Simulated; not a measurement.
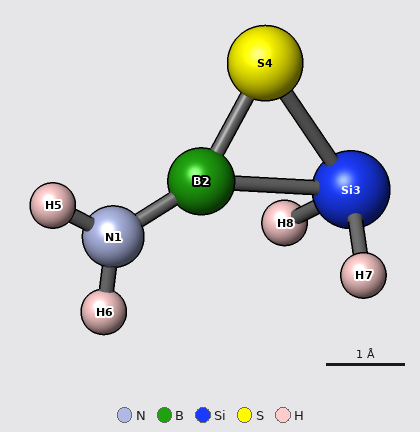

The input geometry (ball-and-stick view, seen at a tilt; atoms are numbered from 1 in the order of the input). Bond lengths as drawn: B–N 1.37 Å, B–S 1.73 Å, B–Si 2.15 Å, H–N 1.00 to 1.01 Å, H–Si 1.49 Å and S–Si 2.22 Å.

BSiNH4S: molecular dynamics (part 1 of 5)

System: BSiNH4S.
Method: RKS BHLYP-D4/def2-SVP.

It belongs to a series of runs on one base structure; here: dynamics from the highest image of the converged band. Figures and captions count atoms from 1; the log counts them from 0 in places.

## Input
```yaml
crystal:
  periodic: [false, false, false]
  atoms:
    - { symbol: "N", position_ang: [-0.530715, 1.360986, -0.178405] }
    - { symbol: B, position_ang: [-0.208009, 0.051141, -0.429332] }
    - { symbol: Si, position_ang: [0.733045, -1.702917, 0.37899] }
    - { symbol: S, position_ang: [-0.27202, -1.259168, -1.552105] }
    - { symbol: H, position_ang: [-1.014703, 1.941406, -0.842509] }
    - { symbol: H, position_ang: [-0.300741, 1.819883, 0.684241] }
    - { symbol: H, position_ang: [1.866211, -0.748596, 0.493269] }
    - { symbol: H, position_ang: [-0.273069, -1.462726, 1.445859] }
basis:
  gaussian: { orbitals: def2-SVP }
hamiltonian:
  xc: { name: BHLYP }
  dispersion: d4
md:
  timestep: 0.5
  n_steps: 200
  ensemble: nve
  temperature: 100.0
  initial_velocities: maxwell_boltzmann
  seed: 6945
```

Hardware: 2 threads of Arm Neoverse N1, 24 GiB of memory available, shared host.

Launch command:
```bash
dft run input.yaml --threads 2 --pin off --max-ram 3072MiB --backend cpu --events-out ev --progress --plain --runs-dir out
```

## What the program printed
```
Engine: dft, aarch64-unknown-linux-gnu
Functional definition: BHLYP
  parameter a = 0.5
  exchange = (1 - a)*b88_x + a*exact_x
  correlation = lyp_c
889 factors; integrals over basis functions are off by at most 3.1e-4 eV
mean field evaluation 1: about -20932.1920 eV, gradient 4.0e1 eV
mean field evaluation 2: about -20931.4737 eV, gradient 4.3e1 eV
mean field evaluation 4: about -20935.6677 eV, gradient 1.8e0 eV
mean field evaluation 8: about -20935.7370 eV, gradient 8.4e-2 eV
mean field evaluation 16: about -20935.7371 eV, gradient 6.2e-5 eV
mean field -20935.73706126 eV, -769.3741462489 hartree, gradient 6.2e-5 eV, S^2 0.000000; 0 other end points of the search recorded, 0 dependent functions left out
the calculation of the forces begins
reference -20935.73722047 eV, -769.3741521000 hartree; 23, 23 occupied and 61, 61 virtual orbitals, 889 factors
md step     0: t =     0.00 fs  T =   100.0 K  F+E_penalty+E_count = -20935.98915568 eV  E_kin = 0.077556 eV  conserved = -20935.91159968 eV  (28 SCF iters)
these checks for a lower state are left out or cut short: starts, cluster_reference, orbital_swaps, neighbouring_geometries, increment
889 factors; integrals over basis functions are off by at most 3.1e-4 eV
mean field -20935.73543390 eV, -769.3740864446 hartree, gradient 1.5e-5 eV, S^2 0.000000; 0 other end points of the search recorded, 0 dependent functions left out
the calculation of the forces begins
reference -20935.73559288 eV, -769.3740922871 hartree; 23, 23 occupied and 61, 61 virtual orbitals, 889 factors
md step     1: t =     0.50 fs  T =    98.0 K  F+E_penalty+E_count = -20935.98756406 eV  E_kin = 0.075995 eV  conserved = -20935.91156858 eV  (27 SCF iters)
[... from here on the SCF iterations and repeated set-up lines of each step are left out, up to the last step ...]
md step     2: t =     1.00 fs  T =    92.8 K  F+E_penalty+E_count = -20935.98347321 eV  E_kin = 0.071984 eV  conserved = -20935.91148882 eV  (27 SCF iters)
md step     3: t =     1.50 fs  T =    86.0 K  F+E_penalty+E_count = -20935.97811847 eV  E_kin = 0.066724 eV  conserved = -20935.91139409 eV  (27 SCF iters)
md step     4: t =     2.00 fs  T =    79.5 K  F+E_penalty+E_count = -20935.97296281 eV  E_kin = 0.061637 eV  conserved = -20935.91132621 eV  (26 SCF iters)
md step     5: t =     2.50 fs  T =    74.5 K  F+E_penalty+E_count = -20935.96905673 eV  E_kin = 0.057744 eV  conserved = -20935.91131246 eV  (26 SCF iters)
md step     6: t =     3.00 fs  T =    71.3 K  F+E_penalty+E_count = -20935.96662333 eV  E_kin = 0.055273 eV  conserved = -20935.91135028 eV  (26 SCF iters)
md step     7: t =     3.50 fs  T =    69.2 K  F+E_penalty+E_count = -20935.96509406 eV  E_kin = 0.053683 eV  conserved = -20935.91141070 eV  (26 SCF iters)
md step     8: t =     4.00 fs  T =    67.2 K  F+E_penalty+E_count = -20935.96354427 eV  E_kin = 0.052087 eV  conserved = -20935.91145757 eV  (26 SCF iters)
md step     9: t =     4.50 fs  T =    64.2 K  F+E_penalty+E_count = -20935.96124703 eV  E_kin = 0.049780 eV  conserved = -20935.91146752 eV  (26 SCF iters)
md step    10: t =     5.00 fs  T =    60.1 K  F+E_penalty+E_count = -20935.95803949 eV  E_kin = 0.046600 eV  conserved = -20935.91143928 eV  (25 SCF iters)
md step    11: t =     5.50 fs  T =    55.4 K  F+E_penalty+E_count = -20935.95435137 eV  E_kin = 0.042961 eV  conserved = -20935.91139002 eV  (26 SCF iters)
md step    12: t =     6.00 fs  T =    51.1 K  F+E_penalty+E_count = -20935.95094231 eV  E_kin = 0.039597 eV  conserved = -20935.91134494 eV  (26 SCF iters)
md step    13: t =     6.50 fs  T =    47.9 K  F+E_penalty+E_count = -20935.94851044 eV  E_kin = 0.037185 eV  conserved = -20935.91132554 eV  (25 SCF iters)
md step    14: t =     7.00 fs  T =    46.4 K  F+E_penalty+E_count = -20935.94735360 eV  E_kin = 0.036012 eV  conserved = -20935.91134176 eV  (26 SCF iters)
md step    15: t =     7.50 fs  T =    46.2 K  F+E_penalty+E_count = -20935.94721319 eV  E_kin = 0.035825 eV  conserved = -20935.91138835 eV  (26 SCF iters)
md step    16: t =     8.00 fs  T =    46.3 K  F+E_penalty+E_count = -20935.94735932 eV  E_kin = 0.035913 eV  conserved = -20935.91144608 eV  (26 SCF iters)
md step    17: t =     8.50 fs  T =    45.7 K  F+E_penalty+E_count = -20935.94689677 eV  E_kin = 0.035409 eV  conserved = -20935.91148784 eV  (26 SCF iters)
md step    18: t =     9.00 fs  T =    43.5 K  F+E_penalty+E_count = -20935.94519092 eV  E_kin = 0.033702 eV  conserved = -20935.91148941 eV  (27 SCF iters)
md step    19: t =     9.50 fs  T =    39.7 K  F+E_penalty+E_count = -20935.94224120 eV  E_kin = 0.030799 eV  conserved = -20935.91144246 eV  (27 SCF iters)
md step    20: t =    10.00 fs  T =    35.4 K  F+E_penalty+E_count = -20935.93880350 eV  E_kin = 0.027442 eV  conserved = -20935.91136149 eV  (27 SCF iters)
md step    21: t =    10.50 fs  T =    32.1 K  F+E_penalty+E_count = -20935.93614432 eV  E_kin = 0.024861 eV  conserved = -20935.91128297 eV  (29 SCF iters)
md step    22: t =    11.00 fs  T =    31.2 K  F+E_penalty+E_count = -20935.93547904 eV  E_kin = 0.024233 eV  conserved = -20935.91124651 eV  (25 SCF iters)
md step    23: t =    11.50 fs  T =    33.6 K  F+E_penalty+E_count = -20935.93736756 eV  E_kin = 0.026095 eV  conserved = -20935.91127256 eV  (26 SCF iters)
md step    24: t =    12.00 fs  T =    38.8 K  F+E_penalty+E_count = -20935.94140519 eV  E_kin = 0.030056 eV  conserved = -20935.91134965 eV  (26 SCF iters)
md step    25: t =    12.50 fs  T =    45.1 K  F+E_penalty+E_count = -20935.94639671 eV  E_kin = 0.034955 eV  conserved = -20935.91144181 eV  (27 SCF iters)
md step    26: t =    13.00 fs  T =    50.8 K  F+E_penalty+E_count = -20935.95090738 eV  E_kin = 0.039398 eV  conserved = -20935.91150903 eV  (27 SCF iters)
md step    27: t =    13.50 fs  T =    54.6 K  F+E_penalty+E_count = -20935.95387783 eV  E_kin = 0.042350 eV  conserved = -20935.91152752 eV  (27 SCF iters)
md step    28: t =    14.00 fs  T =    56.1 K  F+E_penalty+E_count = -20935.95499624 eV  E_kin = 0.043497 eV  conserved = -20935.91149903 eV  (27 SCF iters)
md step    29: t =    14.50 fs  T =    55.8 K  F+E_penalty+E_count = -20935.95469362 eV  E_kin = 0.043251 eV  conserved = -20935.91144301 eV  (27 SCF iters)
md step    30: t =    15.00 fs  T =    54.7 K  F+E_penalty+E_count = -20935.95384019 eV  E_kin = 0.042453 eV  conserved = -20935.91138694 eV  (26 SCF iters)
md step    31: t =    15.50 fs  T =    54.1 K  F+E_penalty+E_count = -20935.95331389 eV  E_kin = 0.041959 eV  conserved = -20935.91135447 eV  (26 SCF iters)
md step    32: t =    16.00 fs  T =    54.5 K  F+E_penalty+E_count = -20935.95362683 eV  E_kin = 0.042270 eV  conserved = -20935.91135713 eV  (27 SCF iters)
md step    33: t =    16.50 fs  T =    55.9 K  F+E_penalty+E_count = -20935.95473980 eV  E_kin = 0.043349 eV  conserved = -20935.91139122 eV  (27 SCF iters)
md step    34: t =    17.00 fs  T =    57.6 K  F+E_penalty+E_count = -20935.95611959 eV  E_kin = 0.044680 eV  conserved = -20935.91143942 eV  (27 SCF iters)
md step    35: t =    17.50 fs  T =    58.7 K  F+E_penalty+E_count = -20935.95701565 eV  E_kin = 0.045539 eV  conserved = -20935.91147638 eV  (26 SCF iters)
md step    36: t =    18.00 fs  T =    58.5 K  F+E_penalty+E_count = -20935.95685729 eV  E_kin = 0.045378 eV  conserved = -20935.91147958 eV  (27 SCF iters)
md step    37: t =    18.50 fs  T =    56.9 K  F+E_penalty+E_count = -20935.95560239 eV  E_kin = 0.044161 eV  conserved = -20935.91144108 eV  (27 SCF iters)
md step    38: t =    19.00 fs  T =    54.8 K  F+E_penalty+E_count = -20935.95385271 eV  E_kin = 0.042478 eV  conserved = -20935.91137519 eV  (26 SCF iters)
md step    39: t =    19.50 fs  T =    53.3 K  F+E_penalty+E_count = -20935.95262555 eV  E_kin = 0.041311 eV  conserved = -20935.91131477 eV  (26 SCF iters)
md step    40: t =    20.00 fs  T =    53.6 K  F+E_penalty+E_count = -20935.95284793 eV  E_kin = 0.041554 eV  conserved = -20935.91129414 eV  (27 SCF iters)
md step    41: t =    20.50 fs  T =    56.1 K  F+E_penalty+E_count = -20935.95483170 eV  E_kin = 0.043503 eV  conserved = -20935.91132876 eV  (27 SCF iters)
md step    42: t =    21.00 fs  T =    60.1 K  F+E_penalty+E_count = -20935.95804115 eV  E_kin = 0.046637 eV  conserved = -20935.91140396 eV  (27 SCF iters)
md step    43: t =    21.50 fs  T =    64.2 K  F+E_penalty+E_count = -20935.96131326 eV  E_kin = 0.049830 eV  conserved = -20935.91148363 eV  (29 SCF iters)
md step    44: t =    22.00 fs  T =    66.9 K  F+E_penalty+E_count = -20935.96341110 eV  E_kin = 0.051881 eV  conserved = -20935.91153012 eV  (27 SCF iters)
md step    45: t =    22.50 fs  T =    67.2 K  F+E_penalty+E_count = -20935.96360559 eV  E_kin = 0.052083 eV  conserved = -20935.91152297 eV  (27 SCF iters)
md step    46: t =    23.00 fs  T =    65.2 K  F+E_penalty+E_count = -20935.96199658 eV  E_kin = 0.050530 eV  conserved = -20935.91146705 eV  (27 SCF iters)
md step    47: t =    23.50 fs  T =    62.0 K  F+E_penalty+E_count = -20935.95945298 eV  E_kin = 0.048068 eV  conserved = -20935.91138494 eV  (27 SCF iters)
md step    48: t =    24.00 fs  T =    59.2 K  F+E_penalty+E_count = -20935.95725513 eV  E_kin = 0.045947 eV  conserved = -20935.91130790 eV  (26 SCF iters)
md step    49: t =    24.50 fs  T =    58.5 K  F+E_penalty+E_count = -20935.95661112 eV  E_kin = 0.045349 eV  conserved = -20935.91126211 eV  (27 SCF iters)
md step    50: t =    25.00 fs  T =    60.6 K  F+E_penalty+E_count = -20935.95824415 eV  E_kin = 0.046984 eV  conserved = -20935.91126058 eV  (27 SCF iters)
md step    51: t =    25.50 fs  T =    65.6 K  F+E_penalty+E_count = -20935.96218602 eV  E_kin = 0.050886 eV  conserved = -20935.91130004 eV  (27 SCF iters)
md step    52: t =    26.00 fs  T =    72.8 K  F+E_penalty+E_count = -20935.96783493 eV  E_kin = 0.056475 eV  conserved = -20935.91136039 eV  (27 SCF iters)
md step    53: t =    26.50 fs  T =    81.0 K  F+E_penalty+E_count = -20935.97426188 eV  E_kin = 0.062848 eV  conserved = -20935.91141390 eV  (27 SCF iters)
md step    54: t =    27.00 fs  T =    89.2 K  F+E_penalty+E_count = -20935.98064979 eV  E_kin = 0.069215 eV  conserved = -20935.91143460 eV  (26 SCF iters)
md step    55: t =    27.50 fs  T =    97.1 K  F+E_penalty+E_count = -20935.98669370 eV  E_kin = 0.075282 eV  conserved = -20935.91141153 eV  (27 SCF iters)
md step    56: t =    28.00 fs  T =   105.0 K  F+E_penalty+E_count = -20935.99276169 eV  E_kin = 0.081405 eV  conserved = -20935.91135696 eV  (27 SCF iters)
md step    57: t =    28.50 fs  T =   114.0 K  F+E_penalty+E_count = -20935.99969766 eV  E_kin = 0.088395 eV  conserved = -20935.91130283 eV  (27 SCF iters)
md step    58: t =    29.00 fs  T =   125.1 K  F+E_penalty+E_count = -20936.00832744 eV  E_kin = 0.097043 eV  conserved = -20935.91128411 eV  (25 SCF iters)
md step    59: t =    29.50 fs  T =   138.7 K  F+E_penalty+E_count = -20936.01892482 eV  E_kin = 0.107608 eV  conserved = -20935.91131723 eV  (26 SCF iters)
md step    60: t =    30.00 fs  T =   154.2 K  F+E_penalty+E_count = -20936.03095906 eV  E_kin = 0.119569 eV  conserved = -20935.91139022 eV  (25 SCF iters)
md step    61: t =    30.50 fs  T =   170.0 K  F+E_penalty+E_count = -20936.04328711 eV  E_kin = 0.131819 eV  conserved = -20935.91146837 eV  (26 SCF iters, 3 dispersion substeps)
md step    62: t =    31.00 fs  T =   184.6 K  F+E_penalty+E_count = -20936.05468684 eV  E_kin = 0.143173 eV  conserved = -20935.91151411 eV  (26 SCF iters, 3 dispersion substeps)
md step    63: t =    31.50 fs  T =   197.2 K  F+E_penalty+E_count = -20936.06442831 eV  E_kin = 0.152921 eV  conserved = -20935.91150760 eV  (25 SCF iters, 3 dispersion substeps)
md step    64: t =    32.00 fs  T =   207.8 K  F+E_penalty+E_count = -20936.07258578 eV  E_kin = 0.161131 eV  conserved = -20935.91145466 eV  (26 SCF iters, 3 dispersion substeps)
md step    65: t =    32.50 fs  T =   217.4 K  F+E_penalty+E_count = -20936.07996692 eV  E_kin = 0.168588 eV  conserved = -20935.91137932 eV  (28 SCF iters, 3 dispersion substeps)
md step    66: t =    33.00 fs  T =   227.5 K  F+E_penalty+E_count = -20936.08773979 eV  E_kin = 0.176427 eV  conserved = -20935.91131319 eV  (27 SCF iters, 3 dispersion substeps)
md step    67: t =    33.50 fs  T =   239.4 K  F+E_penalty+E_count = -20936.09693858 eV  E_kin = 0.185656 eV  conserved = -20935.91128289 eV  (25 SCF iters, 3 dispersion substeps)
md step    68: t =    34.00 fs  T =   253.7 K  F+E_penalty+E_count = -20936.10804754 eV  E_kin = 0.196747 eV  conserved = -20935.91130084 eV  (27 SCF iters, 3 dispersion substeps)
md step    69: t =    34.50 fs  T =   270.1 K  F+E_penalty+E_count = -20936.12080735 eV  E_kin = 0.209446 eV  conserved = -20935.91136104 eV  (26 SCF iters, 3 dispersion substeps)
md step    70: t =    35.00 fs  T =   287.4 K  F+E_penalty+E_count = -20936.13430767 eV  E_kin = 0.222867 eV  conserved = -20935.91144075 eV  (26 SCF iters, 3 dispersion substeps)
md step    71: t =    35.50 fs  T =   304.1 K  F+E_penalty+E_count = -20936.14733950 eV  E_kin = 0.235830 eV  conserved = -20935.91150901 eV  (27 SCF iters, 3 dispersion substeps)
md step    72: t =    36.00 fs  T =   318.9 K  F+E_penalty+E_count = -20936.15888586 eV  E_kin = 0.247349 eV  conserved = -20935.91153705 eV  (26 SCF iters, 3 dispersion substeps)
md step    73: t =    36.50 fs  T =   331.4 K  F+E_penalty+E_count = -20936.16856352 eV  E_kin = 0.257051 eV  conserved = -20935.91151288 eV  (26 SCF iters, 3 dispersion substeps)
md step    74: t =    37.00 fs  T =   342.1 K  F+E_penalty+E_count = -20936.17680007 eV  E_kin = 0.265351 eV  conserved = -20935.91144926 eV  (26 SCF iters, 3 dispersion substeps)
md step    75: t =    37.50 fs  T =   352.3 K  F+E_penalty+E_count = -20936.18462451 eV  E_kin = 0.273244 eV  conserved = -20935.91138075 eV  (26 SCF iters, 3 dispersion substeps)
md step    76: t =    38.00 fs  T =   363.3 K  F+E_penalty+E_count = -20936.19313573 eV  E_kin = 0.281791 eV  conserved = -20935.91134497 eV  (26 SCF iters, 3 dispersion substeps)
md step    77: t =    38.50 fs  T =   375.9 K  F+E_penalty+E_count = -20936.20292451 eV  E_kin = 0.291564 eV  conserved = -20935.91136067 eV  (25 SCF iters, 3 dispersion substeps)
md step    78: t =    39.00 fs  T =   389.9 K  F+E_penalty+E_count = -20936.21378292 eV  E_kin = 0.302365 eV  conserved = -20935.91141791 eV  (25 SCF iters, 3 dispersion substeps)
md step    79: t =    39.50 fs  T =   404.1 K  F+E_penalty+E_count = -20936.22486796 eV  E_kin = 0.313385 eV  conserved = -20935.91148300 eV  (32 SCF iters, 3 dispersion substeps)
md step    80: t =    40.00 fs  T =   417.4 K  F+E_penalty+E_count = -20936.23522087 eV  E_kin = 0.323699 eV  conserved = -20935.91152204 eV  (32 SCF iters, 3 dispersion substeps)
md step    81: t =    40.50 fs  T =   429.1 K  F+E_penalty+E_count = -20936.24432709 eV  E_kin = 0.332809 eV  conserved = -20935.91151794 eV  (32 SCF iters, 3 dispersion substeps)
md step    82: t =    41.00 fs  T =   439.6 K  F+E_penalty+E_count = -20936.25241732 eV  E_kin = 0.340939 eV  conserved = -20935.91147872 eV  (32 SCF iters, 3 dispersion substeps)
md step    83: t =    41.50 fs  T =   449.9 K  F+E_penalty+E_count = -20936.26034382 eV  E_kin = 0.348911 eV  conserved = -20935.91143299 eV  (32 SCF iters, 3 dispersion substeps)
md step    84: t =    42.00 fs  T =   461.2 K  F+E_penalty+E_count = -20936.26907678 eV  E_kin = 0.357659 eV  conserved = -20935.91141748 eV  (32 SCF iters, 3 dispersion substeps)
md step    85: t =    42.50 fs  T =   474.0 K  F+E_penalty+E_count = -20936.27908188 eV  E_kin = 0.367619 eV  conserved = -20935.91146241 eV  (27 SCF iters, 3 dispersion substeps)
md step    86: t =    43.00 fs  T =   487.8 K  F+E_penalty+E_count = -20936.28988528 eV  E_kin = 0.378303 eV  conserved = -20935.91158264 eV  (32 SCF iters, 3 dispersion substeps)
md step    87: t =    43.50 fs  T =   500.5 K  F+E_penalty+E_count = -20936.29993622 eV  E_kin = 0.388163 eV  conserved = -20935.91177281 eV  (32 SCF iters, 3 dispersion substeps)
md step    88: t =    44.00 fs  T =   509.0 K  F+E_penalty+E_count = -20936.30675740 eV  E_kin = 0.394752 eV  conserved = -20935.91200509 eV  (33 SCF iters, 3 dispersion substeps)
md step    89: t =    44.50 fs  T =   509.5 K  F+E_penalty+E_count = -20936.30740275 eV  E_kin = 0.395172 eV  conserved = -20935.91223029 eV  (32 SCF iters, 3 dispersion substeps)
md step    90: t =    45.00 fs  T =   498.8 K  F+E_penalty+E_count = -20936.29922132 eV  E_kin = 0.386837 eV  conserved = -20935.91238475 eV  (32 SCF iters, 3 dispersion substeps)
md step    91: t =    45.50 fs  T =   475.0 K  F+E_penalty+E_count = -20936.28082295 eV  E_kin = 0.368422 eV  conserved = -20935.91240142 eV  (32 SCF iters, 3 dispersion substeps)
md step    92: t =    46.00 fs  T =   439.4 K  F+E_penalty+E_count = -20936.25304457 eV  E_kin = 0.340815 eV  conserved = -20935.91222920 eV  (33 SCF iters, 3 dispersion substeps)
md step    93: t =    46.50 fs  T =   396.8 K  F+E_penalty+E_count = -20936.21961717 eV  E_kin = 0.307760 eV  conserved = -20935.91185741 eV  (32 SCF iters, 3 dispersion substeps)
md step    94: t =    47.00 fs  T =   355.6 K  F+E_penalty+E_count = -20936.18716532 eV  E_kin = 0.275821 eV  conserved = -20935.91134469 eV  (32 SCF iters, 3 dispersion substeps)
md step    95: t =    47.50 fs  T =   326.7 K  F+E_penalty+E_count = -20936.16417070 eV  E_kin = 0.253340 eV  conserved = -20935.91083027 eV  (32 SCF iters, 3 dispersion substeps)
md step    96: t =    48.00 fs  T =   320.2 K  F+E_penalty+E_count = -20936.15880095 eV  E_kin = 0.248299 eV  conserved = -20935.91050167 eV  (33 SCF iters, 3 dispersion substeps)
md step    97: t =    48.50 fs  T =   342.5 K  F+E_penalty+E_count = -20936.17613575 eV  E_kin = 0.265628 eV  conserved = -20935.91050780 eV  (26 SCF iters, 3 dispersion substeps)
md step    98: t =    49.00 fs  T =   393.5 K  F+E_penalty+E_count = -20936.21604230 eV  E_kin = 0.305177 eV  conserved = -20935.91086572 eV  (33 SCF iters, 3 dispersion substeps)
md step    99: t =    49.50 fs  T =   466.2 K  F+E_penalty+E_count = -20936.27298489 eV  E_kin = 0.361544 eV  conserved = -20935.91144124 eV  (33 SCF iters, 3 dispersion substeps)
md step   100: t =    50.00 fs  T =   549.3 K  F+E_penalty+E_count = -20936.33800585 eV  E_kin = 0.425977 eV  conserved = -20935.91202923 eV  (33 SCF iters, 3 dispersion substeps)
md step   101: t =    50.50 fs  T =   630.9 K  F+E_penalty+E_count = -20936.40174435 eV  E_kin = 0.489278 eV  conserved = -20935.91246595 eV  (34 SCF iters, 3 dispersion substeps)
md step   102: t =    51.00 fs  T =   701.7 K  F+E_penalty+E_count = -20936.45689421 eV  E_kin = 0.544202 eV  conserved = -20935.91269234 eV  (27 SCF iters, 3 dispersion substeps)
md step   103: t =    51.50 fs  T =   756.2 K  F+E_penalty+E_count = -20936.49918921 eV  E_kin = 0.586450 eV  conserved = -20935.91273911 eV  (33 SCF iters, 3 dispersion substeps)
md step   104: t =    52.00 fs  T =   792.2 K  F+E_penalty+E_count = -20936.52706418 eV  E_kin = 0.614388 eV  conserved = -20935.91267662 eV  (33 SCF iters, 3 dispersion substeps)
md step   105: t =    52.50 fs  T =   809.9 K  F+E_penalty+E_count = -20936.54070282 eV  E_kin = 0.628138 eV  conserved = -20935.91256510 eV  (33 SCF iters, 3 dispersion substeps)
md step   106: t =    53.00 fs  T =   810.7 K  F+E_penalty+E_count = -20936.54117113 eV  E_kin = 0.628735 eV  conserved = -20935.91243594 eV  (33 SCF iters, 3 dispersion substeps)
md step   107: t =    53.50 fs  T =   796.4 K  F+E_penalty+E_count = -20936.52996588 eV  E_kin = 0.617674 eV  conserved = -20935.91229208 eV  (34 SCF iters, 3 dispersion substeps)
md step   108: t =    54.00 fs  T =   769.6 K  F+E_penalty+E_count = -20936.50896186 eV  E_kin = 0.596836 eV  conserved = -20935.91212569 eV  (33 SCF iters, 3 dispersion substeps)
md step   109: t =    54.50 fs  T =   733.1 K  F+E_penalty+E_count = -20936.48050788 eV  E_kin = 0.568571 eV  conserved = -20935.91193714 eV  (34 SCF iters, 3 dispersion substeps)
```

The BHLYP-D4/def2-SVP dynamics run behind this (8 atoms in its input) needed 9 min on 2 threads of Arm Neoverse N1. The machine was shared, so the time is rough. The program was a development build.
